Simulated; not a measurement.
**C2H4O3Ti: density, localisation and related maps**

```xyz
10

C     1.3229   -1.7295   -1.6466
C     0.7313   -0.9539   -0.9057
O    -0.6783   -0.5435    1.8032
O    -1.7023    0.8962   -0.5220
O     0.8394    1.6846    0.6810
Ti   -0.2568    0.3421    0.3321
H     1.8427   -2.4112   -2.2976
H    -0.3007   -0.5793    2.6870
H    -2.6335    0.6603   -0.4745
H     0.9184    2.5827    0.3461
```

Geometry: PBE0-D4/def2-SVP.

Method: isolated molecule in a Gaussian basis; Kohn-Sham density functional theory, functional PBE0.

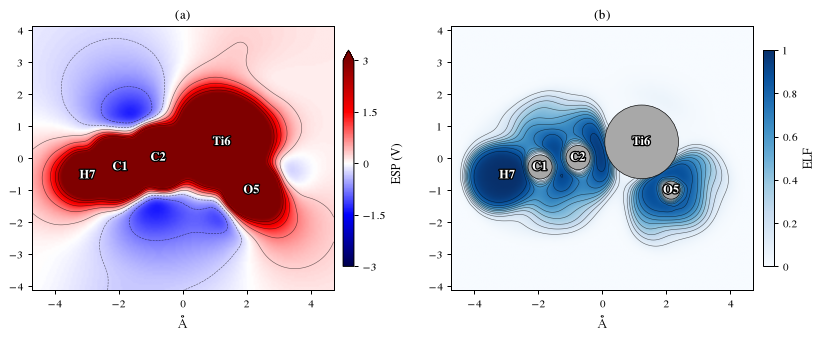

Figure 1. (a) molecular electrostatic potential; (b) ELF on the plane of atoms C2, Ti6 and O5. Grey discs cover the atomic cores in the ELF map.

What do the fields say about this system?

Answer. Atoms in the plane: C, O, Ti and H.
C–C (1.22 Å): the ELF peaks at about 0.85 between the atoms (a multiple bond).
Ti–O (1.77 Å): the ELF peaks at about 0.85 in the valence shell of O, 0.5 Å from its nucleus, and drops to about 0.20 between the two atoms.
C–Ti (2.05 Å): the ELF peaks at about 0.95 in the valence shell of C, 0.7 Å from its nucleus, and is about 0.45 at the midpoint.
C–H (1.08 Å): the ELF climbs to about 1 towards the hydrogen, as it does in any bond to H; an ordinary covalent bond to hydrogen.
In this plane, outside the dense part of the molecule, the potential is most negative (−1.4 V) near C2.

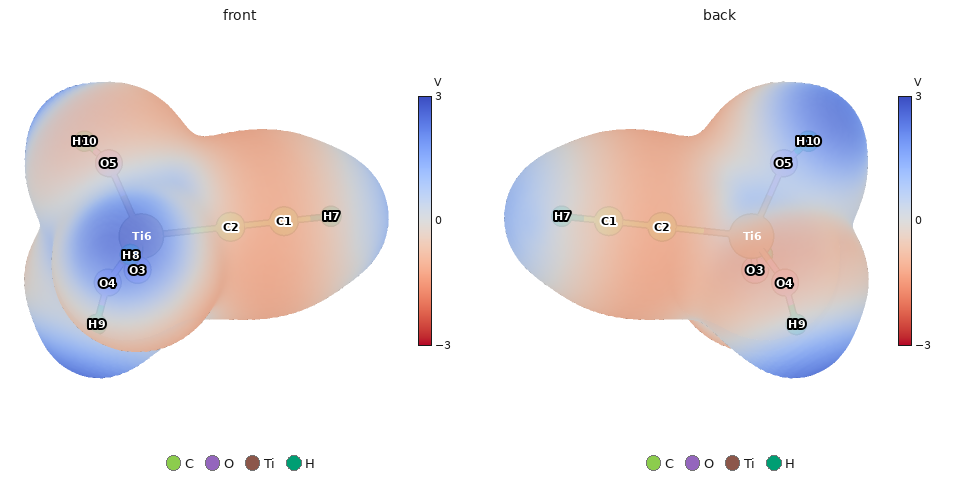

Figure 2. The molecular electrostatic potential painted on the density surface at 0.001 e/bohr³, seen from the front and from behind; red is negative and blue positive.

Describe the electrostatic potential map.

Answer. The most negative region (about −1.1 V) lies over C1 and C2, the most positive (about +2.2 V) over H8, H9 and H10.

How polar is the molecule by this calculation?

Answer. Its dipole moment is 1.91 D.

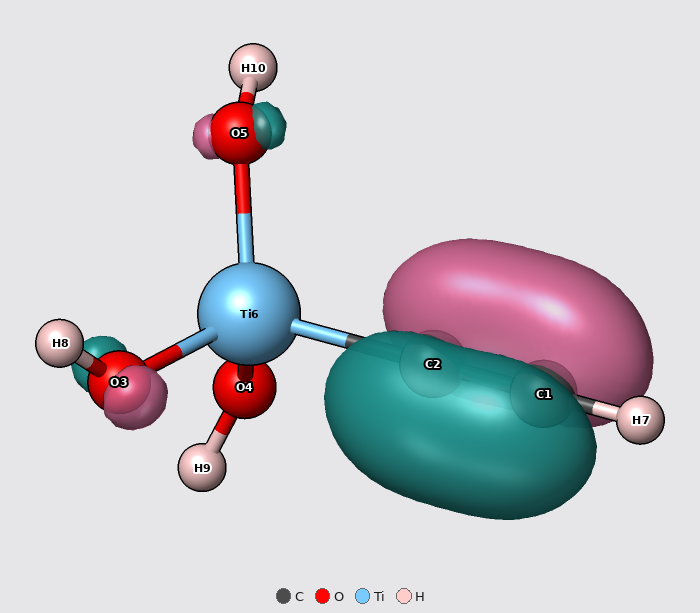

Figure 3. The HOMO at ±0.15 Å⁻³ᐟ² (teal and pink are the two phases), seen at a tilt.

Describe this orbital and give its energy.

Answer. By Hirshfeld shares it lies mainly on C1 (about 45 %) and C2 (about 45 %); π-bonding across C1–C2. It is one of a degenerate set, so its orientation is arbitrary. Its energy is −7.70 eV.

Time and hardware: the run behind this (10 atoms in its input) took 4.8 s on 2 threads of Intel Xeon 6975P-C (Granite Rapids). Command: `dft run input.yaml --threads 2 --pin off --max-ram 5220MiB --events-out events.jsonl --progress --plain --runs-dir runs`. The host was shared, and the program was a development build.
